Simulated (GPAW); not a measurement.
# BF₃: geometry relaxation

System: BF₃, SMILES FB(F)F.
Method: BLYP/sz(dzp), dispersion D3(0), scalar-relativistic datasets (GPAW 26.7.0).

The geometry comes from this level: UFF from SMILES.

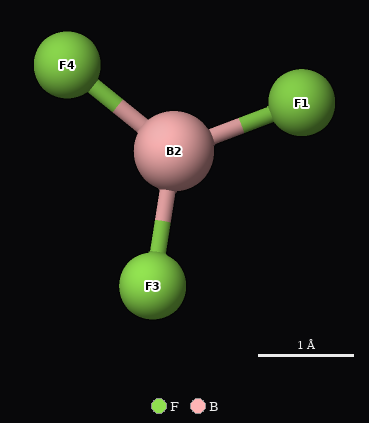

*The structure as given in the input (ball-and-stick view, seen on its broad side; atoms are numbered from 1 in the order of the input).*

Bond lengths as drawn: B–F 1.44 Å.

Input (molecule_relax.py)
```python
from ase import Atoms
from ase.calculators.mixing import SumCalculator
from ase.io import write
from ase.optimize import QuasiNewton
from dftd3.ase import DFTD3
from gpaw import GPAW, setup_paths
from gpaw.atom.configurations import parameters
from gpaw.atom.generator import Generator
from rdkit import Chem
from rdkit.Chem import AllChem

# Atomic positions
rd = Chem.AddHs(Chem.MolFromSmiles("FB(F)F"))
AllChem.EmbedMolecule(rd, randomSeed=432)
AllChem.UFFOptimizeMolecule(rd)
atoms = Atoms([a.GetSymbol() for a in rd.GetAtoms()], positions=rd.GetConformer().GetPositions())
write("start.xyz", atoms)
atoms.center(vacuum=3.5)

# Generate the setups first
for symbol in ["B", "F"]:
    Generator(symbol, xcname="BLYP", scalarrel=True, nofiles=True, txt=None).run(**parameters[symbol])
setup_paths.insert(0, ".")

# Calculator
dft = GPAW(mode="lcao",
           basis="sz(dzp)",
           h=0.15,
           xc="BLYP",
           maxiter=100,
           poissonsolver={"name": "fast"},
           symmetry="off",
           txt="molecule.txt")
atoms.calc = SumCalculator([DFTD3(method="BLYP", damping="d3zero"), dft])

opt = QuasiNewton(atoms, trajectory="molecule.traj")
converged = opt.run(fmax=0.05, steps=100)
print("Converged:", converged)
print(f"Final energy: {atoms.get_potential_energy():.5f} eV")
write("relaxed.xyz", atoms)
```

Machine: 1 thread of Arm Neoverse V2, 24 GiB of memory available, shared host.

Launch command:
```bash
python molecule_relax.py > molecule_relax.log
```

The program's output
```
Step[ FC]     Time          Energy          fmax
BFGSLineSearch:    0[  0] 00:00:00      -15.181238       0.3360
BFGSLineSearch:    1[  2] 00:00:05      -15.185766       0.0514
BFGSLineSearch:    2[  4] 00:00:09      -15.185839       0.0540
BFGSLineSearch:    3[  6] 00:00:12      -15.185961       0.0180
Converged: True
Final energy: -15.18596 eV
```

Trajectory as extended XYZ (Å, eV, eV/Å), 4 frames, from step=0 to step=3
```
4
Properties=species:S:1:pos:R:3:forces:R:3 step=0 energy=-15.18124
F     5.9943    3.6886    3.5000    0.3098  -0.1292   0.0165
B     4.6926    4.3144    3.5098   -0.0049  -0.0052  -0.0048
F     3.5000    3.5000    3.5259   -0.2720  -0.1742   0.0179
F     4.5836    5.7545    3.5017   -0.0251   0.3114  -0.0079
4
Properties=species:S:1:pos:R:3:forces:R:3 step=1 energy=-15.18577
F     6.0032    3.6849    3.5005   -0.0124   0.0498  -0.0027
B     4.6925    4.3142    3.5096    0.0104  -0.0082  -0.0014
F     3.4921    3.4950    3.5264   -0.0094  -0.0178   0.0213
F     4.5829    5.7635    3.5014    0.0042   0.0180  -0.0028
4
Properties=species:S:1:pos:R:3:forces:R:3 step=2 energy=-15.18584
F     6.0029    3.6866    3.5004    0.0252   0.0176   0.0020
B     4.6929    4.3139    3.5096   -0.0457   0.0288   0.0011
F     3.4917    3.4943    3.5272    0.0132  -0.0054   0.0192
F     4.5830    5.7643    3.5013    0.0037  -0.0113  -0.0020
4
Properties=species:S:1:pos:R:3:forces:R:3 step=3 energy=-15.18596
F     6.0036    3.6903    3.5003   -0.0014  -0.0044   0.0103
B     4.6912    4.3149    3.5096   -0.0001   0.0056   0.0070
F     3.4917    3.4929    3.5294    0.0144   0.0026   0.0104
F     4.5835    5.7649    3.5011   -0.0127   0.0020  -0.0023
```

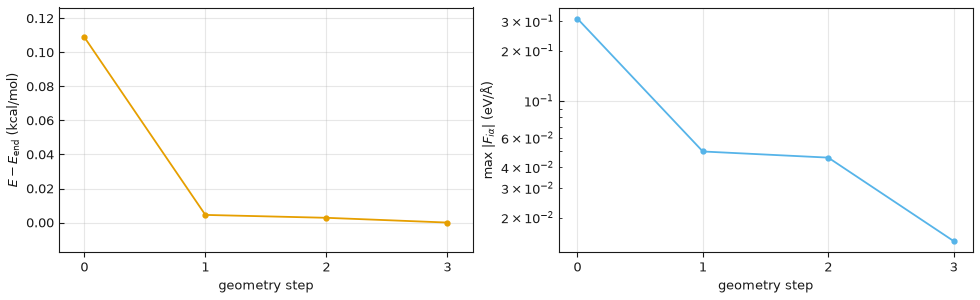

*Progress of the relaxation, step by step (steps are counted from 0).*

Over 3 geometry steps the energy falls by 0.11 kcal/mol. The largest force component goes from 0.31 to 0.014 eV/Å. F3 moves most after the best rigid fit: 0.012 Å. Largest moves by element: F 0.012 Å, B 0.002 Å. Among the contacts that change: B2–F3 1.444 → 1.454 Å. (Atoms are counted from 1 in the order of the input.)

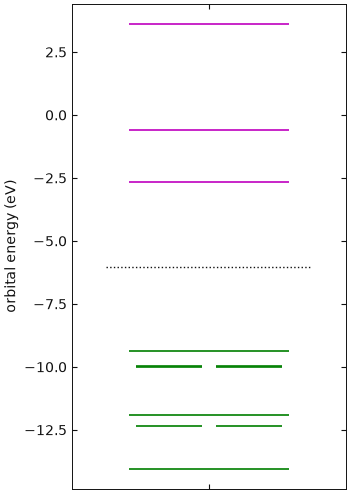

*Orbital energies near the frontier; the dotted line parts filled from empty levels, and levels within 0.02 eV of each other stand side by side.*

Highest filled −9.38 eV, lowest empty −2.68 eV, 6.70 eV apart.

Results in brief

- outcome: converged
- energy relative to the program's reference atoms: −15.1860 eV
- dispersion energy: −0.001257 hartree
- basis functions: 16
- largest force: 0.018 eV/Å
- HOMO: −9.38 eV
- LUMO: −2.68 eV
- dipole moment: 0.01 D
- wall time: 18 s
- peak memory: 0.53 GiB

Notes

Settings noted for this run: h set to 0.15 (from 0.18). Further notes kept with the run: datasets made with stock radii, not tested.
